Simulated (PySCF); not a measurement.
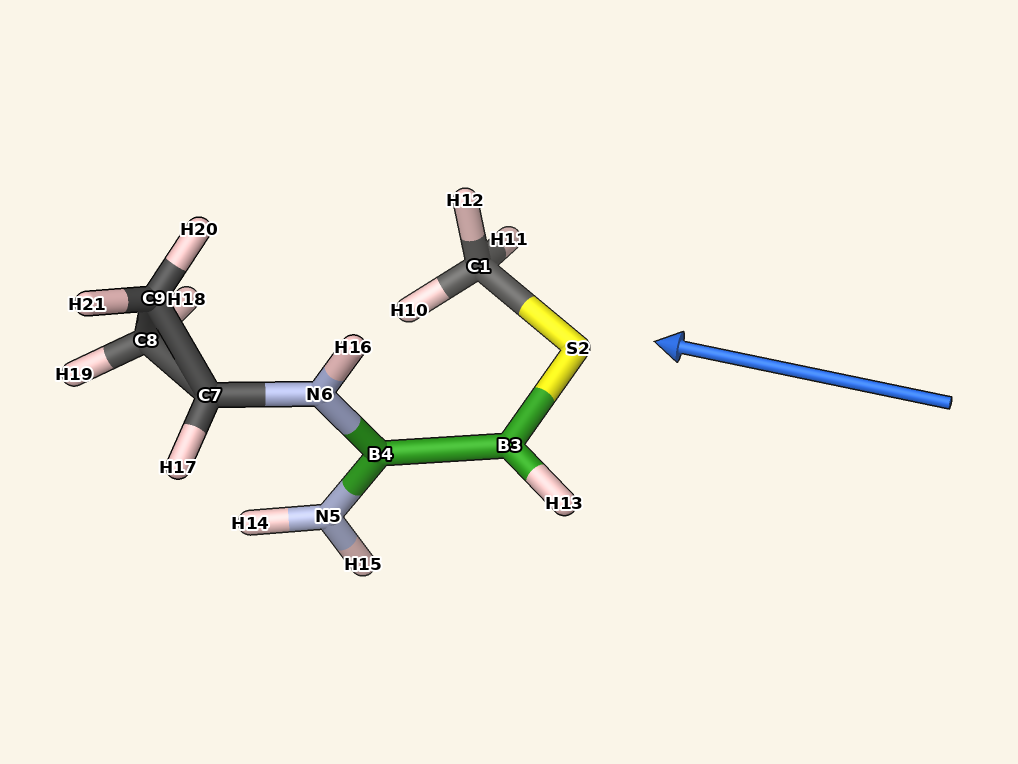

The arrow beside the molecule shows the direction of the dipole moment, from the negative to the positive end (its length means nothing). Computed geometry: GFN2-xTB optimisation. No frequency run is at hand to confirm it as a minimum. Method: PBE0/pcSseg-1, gas phase (PySCF 2.14.0).

How large is the dipole moment?

2.74 D; it points from the side of H13 to the side of H19 (the outermost atoms at the two ends).

The geometry is semi-empirical. Around B such bond lengths and angles can be off by a tenth of an ångström or more and by several degrees, and values that hang on the shape move with them.

Time and hardware: the PBE0/pcSseg-1 NMR shielding run behind this (21 atoms in its input) took 96 s of wall time on one thread of Arm Neoverse N1, with a peak memory of 0.93 GiB. The host was shared, so the time is rough.
